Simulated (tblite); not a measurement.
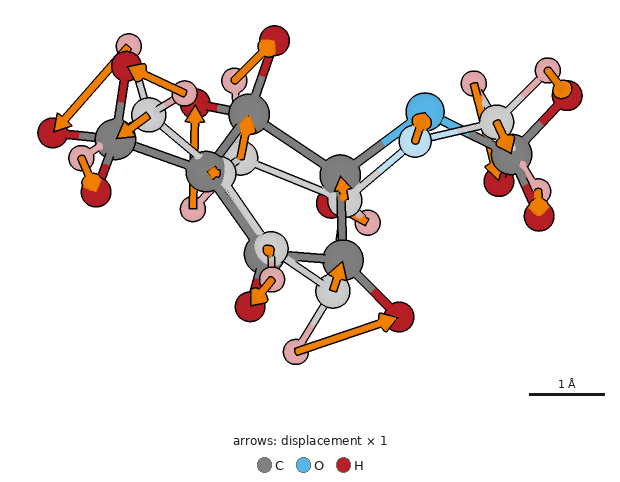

This is a relaxation of C$_{7}$H$_{11}$O (multiplicity 2). The starting structure is drawn faded, the final one solid; orange arrows show the displacements, at their true length. The two geometries are superimposed by the best rigid fit.

Style: ball-and-stick. Shown at a tilt.

Computed with GFN2-xTB geometry optimisation, gas phase in tblite. 

Which element moves most?

Hydrogen: up to 1.58 Å, against 0.73 Å for oxygen.

What happened in the run?

After 174 geometry steps the energy has fallen by 150.5 kJ/mol. The atom that moves furthest after the best rigid fit is an H atom (1.58 Å). By element the largest moves are H 1.58 Å, O 0.73 Å, C 0.71 Å. Near-neighbour distances that change, for instance: C–C 1.484 → 1.375 Å, C–C 1.323 → 1.380 Å, C–C 1.540 → 1.502 Å, C–H 1.101 → 1.073 Å. Among the angles between lasting bonds that change: C–C–H 109.8° → 123.4°, C–C–H 113.2° → 126.3°, O–C–C 104.1° → 115.1°. Groups turn about C–C by about 75°, C–O by about 50°.

The GFN2-xTB geometry optimisation behind this (19 atoms in its input) took 1.1 s of wall time on one thread of Arm Neoverse V1, with a peak memory of 0.18 GiB. The host was shared with other jobs.
